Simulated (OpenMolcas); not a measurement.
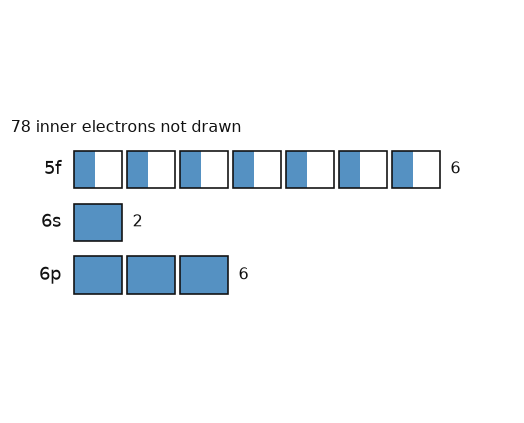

**Figure 1.** The outer shells of the leading configuration of the lowest level: a box for each of the 2l + 1 orbitals, shaded by the share of the shell that is filled, with the electron count at the right.

**Run report: Cm⁴⁺ complex, multiconfigurational calculation (part 1 of 2)**

System: Cm⁴⁺ with 6 ligands (F; trigonal antiprism, 2.16 Å), neutralised by 6 outer point charges of +0.33 e, whose field is part of the energies.
Method: state-averaged CASSCF, active space 6 electrons in the shell 5f, basis ANO-RCC-VDZP on the metal and ANO-RCC-VDZP on the ligands, DKH2 scalar Hamiltonian, spin-orbit coupling by RASSI with atomic mean-field integrals (OpenMolcas).

## The input
```
&GATEWAY
Coord
7

Cm 0.0 0.0 0.0
F 0.000000 1.798644 1.196027
F -1.557671 -0.899322 1.196027
F 1.557671 -0.899322 1.196027
F 0.000000 -1.798644 -1.196027
F 1.557671 0.899322 -1.196027
F -1.557671 0.899322 -1.196027
Basis=Cm.ANO-RCC-VDZP,F.ANO-RCC-VDZP
Group=XYZ
NoMove
AngMom=0.0 0.0 0.0
AMFI
RICD
XField
3 Angstrom 0
0.000000 4.463302 2.967919 0.333333
3.865332 -2.231651 2.967919 0.333333
3.865332 2.231651 -2.967919 0.333333
&SEWARD
&RASSCF
FileOrb=start.orb
Symmetry=1
Spin=7
nActEl=6 0 0
Inactive=36 37
Ras2=0 7
CIRoot=7 7 1
SDav=7
CIMx=300
Iter=150 100
PrWF=0.3
OrbListing=Nothing
MaxOrb=0
LevShft=1.0
>>> COPY $Project.JobIph JOB001
&RASSCF
FileOrb=start.orb
Symmetry=1
Spin=5
nActEl=6 0 0
Inactive=36 37
Ras2=0 7
CIRoot=140 140 1
SDav=140
CIMx=300
Iter=150 100
PrWF=0.3
OrbListing=Nothing
MaxOrb=0
CIOnly
LevShft=1.0
>>> COPY $Project.JobIph JOB002
&RASSCF
FileOrb=start.orb
Symmetry=1
Spin=3
nActEl=6 0 0
Inactive=36 37
Ras2=0 7
CIRoot=162 162 1
SDav=588
CIMx=300
Iter=150 100
PrWF=0.3
OrbListing=Nothing
MaxOrb=0
CIOnly
LevShft=1.0
>>> COPY $Project.JobIph JOB003
&RASSCF
FileOrb=start.orb
Symmetry=1
Spin=1
nActEl=6 0 0
Inactive=36 37
Ras2=0 7
CIRoot=162 162 1
SDav=490
CIMx=300
Iter=150 100
PrWF=0.3
OrbListing=Nothing
MaxOrb=0
CIOnly
LevShft=1.0
>>> COPY $Project.JobIph JOB004
&RASSI
NrOfJobIphs=3 7 88 75
1 2 3 4 5 6 7
1 2 3 4 5 6 7 8 9 10 11 12 13 14 15 16 17 18 19 20 21 22 23 24 25 26 27
28 29 30 31 32 33 34 35 36 37 38 39 40 41 42 43 44 45 46 47 48 49 50 51
52 53 54 55 56 57 58 59 60 61 62 63 64 65 66 67 68 69 70 71 72 73 74 75
76 77 78 79 80 81 82 83 84 85 86 87 88
1 2 3 4 5 6 7 8 9 10 11 12 13 14 15 16 17 18 19 20 21 22 23 24 25 26 27
28 29 30 31 32 33 34 35 36 37 38 39 40 41 42 43 44 45 46 47 48 49 50 51
52 53 54 55 56 57 58 59 60 61 62 63 64 65 66 67 68 69 70 71 72 73 74 75
IphNames
JOB001
JOB002
JOB003
EJob
SpinOrbit
DIPRint=1.0
SOCoupling=1000.0
Subsets=2
Property=9
'ANGMOM' 1 'ANGMOM' 2 'ANGMOM' 3 'MLTPL  1' 1 'MLTPL  1' 2 'MLTPL  1' 3
'AMFI' 1 'AMFI' 2 'AMFI' 3
SOProperty=3
'ANGMOM' 1 'ANGMOM' 2 'ANGMOM' 3
```

The file start.orb holds starting orbitals from an earlier step. A driver script formed the levels outside the program, from RASSI's spin-orbit matrix and the active-space energies, averaged over the components of each term or state.

Run as:
```bash
OMP_NUM_THREADS=1 MOLCAS_MEM=2457 MOLCAS_PROJECT=a pymolcas a.inp > a.log  # once for each step of the input, in one work folder
```

## Output (extracts)
```
--- SEWARD ---
Basis set label: CM.ANO-RCC...8S7P5D3F1G.

      Electronic valence basis set:
      ------------------
      Associated Effective Charge  96.000000 au
      Associated Actual Charge     96.000000 au
      Nuclear Model: Point charge

      Shell  nPrim  nBasis  Cartesian Spherical Contaminant
         s      26       8        X
         p      23       7        X
         d      17       5                 X
         f      13       3                 X
         g       5       1                 X
                  Relativistic Douglas-Kroll-Hess integrals:
                    - DKH order of Hamiltonian: 2
                    - DKH order of Properties : 0
                  Atomic mean-field integrals
--- RASSCF ---
Wave function specifications:
      -----------------------------

      Number of closed shell electrons         146
      Number of electrons in active shells       6
      Max number of holes in RAS1 space          0
      Max nr of electrons in RAS3 space          0
      Number of inactive orbitals               73
      Number of active orbitals                  7
      Number of secondary orbitals              88
      Spin quantum number                      3.0
      State symmetry                             1
Orbital specifications:
      -----------------------

      Symmetry species                           1   2
                                                ag  au
      Frozen orbitals                            0   0
      Inactive orbitals                         36  37
      Active orbitals                            0   7
      RAS1 orbitals                              0   0
      RAS2 orbitals                              0   7
      RAS3 orbitals                              0   0
      Secondary orbitals                        48  40
      Deleted orbitals                           0   0
      Number of basis functions                 84  84
      Number of CSFs                             7
      Number of root(s) required                 7
      Iter CI   SX   CI       RASSCF       Energy    max ROT     max BLB   max BLB  Level Ln srch  Step   QN
          iter iter root      energy       change     param      element    value   shift minimum  type update
 Nr of preliminary CI iterations:   1
      Total energies have been shifted. Add               -31000.00 au
        1   1    9    0  -788.17069914    0.00E+00  -5.24E-02   21  51 1  3.44E-01*  1.24   0.00    SX    NO
        2   1   10    0  -789.10361457   -9.33E-01*  4.03E-02   25  47 1  1.47E-01*  0.82   0.00    SX    NO
        3   1    9    0  -789.25749718   -1.54E-01* -1.96E-02   25  47 1  6.44E-02*  0.69   0.00    SX    NO
        4   1    9    0  -789.28613434   -2.86E-02* -9.85E-03   25  47 1  3.17E-02*  0.65   0.00    SX    NO
        5   1    9    0  -789.29265414   -6.52E-03*  7.97E-03   25  47 1  1.48E-02*  0.64   1.87    LS   YES
        6   1    9    0  -789.29446393   -1.81E-03* -1.79E-03   21  53 2 -5.41E-03*  0.62   1.07    QN   YES
        7   1    8    0  -789.29465318   -1.89E-04* -1.38E-03   33  76 1 -1.74E-03*  0.63   1.39    QN   YES
        8   1    7    0  -789.29469160   -3.84E-05*  3.10E-04   18  54 1  9.26E-04*  0.63   1.06    QN   YES
        9   1    7    0  -789.29469433   -2.74E-06*  1.63E-04   21  53 2  2.53E-04*  0.63   1.24    QN   YES
       10   1    6    0  -789.29469493   -5.95E-07* -3.01E-05   21  53 2  7.58E-05   0.63   1.16    QN   YES
       11   1    5    0  -789.29469498   -5.59E-08*  1.24E-05   19  55 1 -3.45E-05   0.63   1.26    QN   YES
       12   1    5    0  -789.29469499   -7.79E-09   4.54E-06   21  51 1 -7.46E-06   0.63   1.22    QN   YES
      Convergence after 12 iterations
       13   1    5    0  -789.29469499   -8.59E-10   4.54E-06   20  52 2 -3.45E-06   0.63   1.22    QN   YES
      Natural orbitals and occupation numbers for root  1
      sym 2:   0.000000   1.000000   1.000000   1.000000   1.000000   1.000000   1.000000
      Natural orbitals and occupation numbers for root  2
      sym 2:   1.000000  -0.000000   1.000000   1.000000   1.000000   1.000000   1.000000
      Natural orbitals and occupation numbers for root  3
      sym 2:   1.000000   1.000000  -0.000000   1.000000   1.000000   1.000000   1.000000
::    RASSCF root number  1 Total energy: -31789.30424189
::    RASSCF root number  2 Total energy: -31789.30200535
::    RASSCF root number  3 Total energy: -31789.30200534
::    RASSCF root number  4 Total energy: -31789.29076650
::    RASSCF root number  5 Total energy: -31789.28924643
::    RASSCF root number  6 Total energy: -31789.28924642
::    RASSCF root number  7 Total energy: -31789.28535302
--- RASSCF ---
Wave function specifications:
      -----------------------------

      Number of closed shell electrons         146
      Number of electrons in active shells       6
      Max number of holes in RAS1 space          0
      Max nr of electrons in RAS3 space          0
      Number of inactive orbitals               73
      Number of active orbitals                  7
      Number of secondary orbitals              88
      Spin quantum number                      2.0
      State symmetry                             1
Orbital specifications:
      -----------------------

      Symmetry species                           1   2
                                                ag  au
      Frozen orbitals                            0   0
      Inactive orbitals                         36  37
      Active orbitals                            0   7
      RAS1 orbitals                              0   0
      RAS2 orbitals                              0   7
      RAS3 orbitals                              0   0
      Secondary orbitals                        48  40
      Deleted orbitals                           0   0
      Number of basis functions                 84  84
      Number of CSFs                           140
      Number of root(s) required               140
      Iter CI   SX   CI       RASSCF       Energy    max ROT     max BLB   max BLB  Level Ln srch  Step   QN
          iter iter root      energy       change     param      element    value   shift minimum  type update
 Nr of preliminary CI iterations:   1
        1   1    0    0-31789.12296673    0.00E+00   0.00E+00   44  51 2 -1.27E-02*  0.00   0.00    SX    NO
      Natural orbitals and occupation numbers for root  1
      sym 2:   0.585533   0.682114   1.047936   0.909708   0.992788   0.681463   1.100457
      Natural orbitals and occupation numbers for root  2
      sym 2:   0.585174   0.667799   0.999765   0.906897   1.042402   0.697016   1.100948
      Natural orbitals and occupation numbers for root  3
      sym 2:   0.924739   0.657785   1.058245   0.622871   1.058245   0.657785   1.020330
::    RASSCF root number  1 Total energy: -31789.21195707
::    RASSCF root number  2 Total energy: -31789.21195707
::    RASSCF root number  3 Total energy: -31789.21172564
::    RASSCF root number  4 Total energy: -31789.20849794
::    RASSCF root number  5 Total energy: -31789.20849794
::    RASSCF root number  6 Total energy: -31789.20629729
::    RASSCF root number  7 Total energy: -31789.20629729
::    RASSCF root number  8 Total energy: -31789.20568359
::    RASSCF root number  9 Total energy: -31789.20368776
::    RASSCF root number 10 Total energy: -31789.20304559
::    RASSCF root number 11 Total energy: -31789.20304559
::    RASSCF root number 12 Total energy: -31789.20248966
::    RASSCF root number 13 Total energy: -31789.20248965
::    RASSCF root number 14 Total energy: -31789.19864308
::    RASSCF root number 15 Total energy: -31789.19842200
::    RASSCF root number 16 Total energy: -31789.19842200
::    RASSCF root number 17 Total energy: -31789.19487708
::    RASSCF root number 18 Total energy: -31789.19487708
::    RASSCF root number 19 Total energy: -31789.19468653
::    RASSCF root number 20 Total energy: -31789.19451566
::    RASSCF root number 21 Total energy: -31789.19437017
::    RASSCF root number 22 Total energy: -31789.19437016
::    RASSCF root number 23 Total energy: -31789.18755304
::    RASSCF root number 24 Total energy: -31789.18755304
::    RASSCF root number 25 Total energy: -31789.18740995
::    RASSCF root number 26 Total energy: -31789.18726426
::    RASSCF root number 27 Total energy: -31789.18726425
::    RASSCF root number 28 Total energy: -31789.18694965
::    RASSCF root number 29 Total energy: -31789.18507394
::    RASSCF root number 30 Total energy: -31789.18507394
--- RASSCF ---
Wave function specifications:
      -----------------------------

      Number of closed shell electrons         146
      Number of electrons in active shells       6
      Max number of holes in RAS1 space          0
      Max nr of electrons in RAS3 space          0
      Number of inactive orbitals               73
      Number of active orbitals                  7
      Number of secondary orbitals              88
      Spin quantum number                      1.0
      State symmetry                             1
Orbital specifications:
      -----------------------

      Symmetry species                           1   2
                                                ag  au
      Frozen orbitals                            0   0
      Inactive orbitals                         36  37
      Active orbitals                            0   7
      RAS1 orbitals                              0   0
      RAS2 orbitals                              0   7
      RAS3 orbitals                              0   0
      Secondary orbitals                        48  40
      Deleted orbitals                           0   0
      Number of basis functions                 84  84
      Number of CSFs                           588
      Number of root(s) required               162
      Iter CI   SX   CI       RASSCF       Energy    max ROT     max BLB   max BLB  Level Ln srch  Step   QN
          iter iter root      energy       change     param      element    value   shift minimum  type update
 Nr of preliminary CI iterations:   1
        1   1    0    0-31789.11648388    0.00E+00   0.00E+00   44  51 2 -1.55E-02*  0.00   0.00    SX    NO
      Natural orbitals and occupation numbers for root  1
      sym 2:   0.205224   0.265994   1.210718   0.677485   1.484441   0.462496   1.693642
      Natural orbitals and occupation numbers for root  2
      sym 2:   0.205794   0.300139   1.543318   0.406458   1.189640   0.699474   1.655176
      Natural orbitals and occupation numbers for root  3
      sym 2:   0.739231   0.386969   1.562334   0.243370   1.562337   0.386965   1.118793
::    RASSCF root number  1 Total energy: -31789.14197475
::    RASSCF root number  2 Total energy: -31789.14197475
::    RASSCF root number  3 Total energy: -31789.14187580
::    RASSCF root number  4 Total energy: -31789.14028891
::    RASSCF root number  5 Total energy: -31789.14028891
::    RASSCF root number  6 Total energy: -31789.13999540
::    RASSCF root number  7 Total energy: -31789.13926004
::    RASSCF root number  8 Total energy: -31789.13926004
::    RASSCF root number  9 Total energy: -31789.13855902
::    RASSCF root number 10 Total energy: -31789.13813947
::    RASSCF root number 11 Total energy: -31789.13801020
::    RASSCF root number 12 Total energy: -31789.13801020
::    RASSCF root number 13 Total energy: -31789.13753544
::    RASSCF root number 14 Total energy: -31789.13753544
::    RASSCF root number 15 Total energy: -31789.13745832
::    RASSCF root number 16 Total energy: -31789.13691826
::    RASSCF root number 17 Total energy: -31789.13691825
::    RASSCF root number 18 Total energy: -31789.13668164
::    RASSCF root number 19 Total energy: -31789.13644796
::    RASSCF root number 20 Total energy: -31789.13617115
::    RASSCF root number 21 Total energy: -31789.13617115
::    RASSCF root number 22 Total energy: -31789.13517121
::    RASSCF root number 23 Total energy: -31789.13517121
::    RASSCF root number 24 Total energy: -31789.13458763
::    RASSCF root number 25 Total energy: -31789.13433124
::    RASSCF root number 26 Total energy: -31789.13433123
::    RASSCF root number 27 Total energy: -31789.13396453
::    RASSCF root number 28 Total energy: -31789.13306939
::    RASSCF root number 29 Total energy: -31789.13294728
::    RASSCF root number 30 Total energy: -31789.13271448
--- RASSCF ---
Wave function specifications:
      -----------------------------

      Number of closed shell electrons         146
      Number of electrons in active shells       6
      Max number of holes in RAS1 space          0
      Max nr of electrons in RAS3 space          0
      Number of inactive orbitals               73
      Number of active orbitals                  7
      Number of secondary orbitals              88
      Spin quantum number                      0.0
      State symmetry                             1
Orbital specifications:
      -----------------------

      Symmetry species                           1   2
                                                ag  au
      Frozen orbitals                            0   0
      Inactive orbitals                         36  37
      Active orbitals                            0   7
      RAS1 orbitals                              0   0
      RAS2 orbitals                              0   7
      RAS3 orbitals                              0   0
      Secondary orbitals                        48  40
      Deleted orbitals                           0   0
      Number of basis functions                 84  84
      Number of CSFs                           490
      Number of root(s) required               162
      Iter CI   SX   CI       RASSCF       Energy    max ROT     max BLB   max BLB  Level Ln srch  Step   QN
          iter iter root      energy       change     param      element    value   shift minimum  type update
 Nr of preliminary CI iterations:   1
        1   1    0    0-31789.07500736    0.00E+00   0.00E+00   44  51 2 -1.84E-02*  0.00   0.00    SX    NO
      Natural orbitals and occupation numbers for root  1
      sym 2:   0.173655   0.275349   1.635150   0.293069   1.635150   0.275349   1.712278
      Natural orbitals and occupation numbers for root  2
      sym 2:   0.125600   0.247987   1.183448   0.802272   1.461134   0.442315   1.737243
      Natural orbitals and occupation numbers for root  3
      sym 2:   0.132876   0.274205   1.548047   0.818767   1.148908   0.393231   1.683966
::    RASSCF root number  1 Total energy: -31789.11340870
::    RASSCF root number  2 Total energy: -31789.11171773
::    RASSCF root number  3 Total energy: -31789.11171772
::    RASSCF root number  4 Total energy: -31789.11096025
::    RASSCF root number  5 Total energy: -31789.10974600
::    RASSCF root number  6 Total energy: -31789.10974599
::    RASSCF root number  7 Total energy: -31789.10621819
::    RASSCF root number  8 Total energy: -31789.10621819
::    RASSCF root number  9 Total energy: -31789.10621033
::    RASSCF root number 10 Total energy: -31789.10575588
::    RASSCF root number 11 Total energy: -31789.10452318
::    RASSCF root number 12 Total energy: -31789.10419287
::    RASSCF root number 13 Total energy: -31789.10384954
::    RASSCF root number 14 Total energy: -31789.10384953
::    RASSCF root number 15 Total energy: -31789.10197888
::    RASSCF root number 16 Total energy: -31789.10164921
::    RASSCF root number 17 Total energy: -31789.10164921
::    RASSCF root number 18 Total energy: -31789.10120919
::    RASSCF root number 19 Total energy: -31789.10120919
::    RASSCF root number 20 Total energy: -31789.10117266
::    RASSCF root number 21 Total energy: -31789.10111800
::    RASSCF root number 22 Total energy: -31789.10074223
::    RASSCF root number 23 Total energy: -31789.10074223
::    RASSCF root number 24 Total energy: -31789.09951316
::    RASSCF root number 25 Total energy: -31789.09932039
::    RASSCF root number 26 Total energy: -31789.09932039
::    RASSCF root number 27 Total energy: -31789.09798643
::    RASSCF root number 28 Total energy: -31789.09775704
::    RASSCF root number 29 Total energy: -31789.09767753
::    RASSCF root number 30 Total energy: -31789.09767753
```

(Continued in part 2.) Outcome of the run: converged.

Time and hardware: the OpenMolcas run behind this (7 atoms in its input) took 2 min on one thread of Arm Neoverse V2. The host was shared with other jobs, which can slow a run.
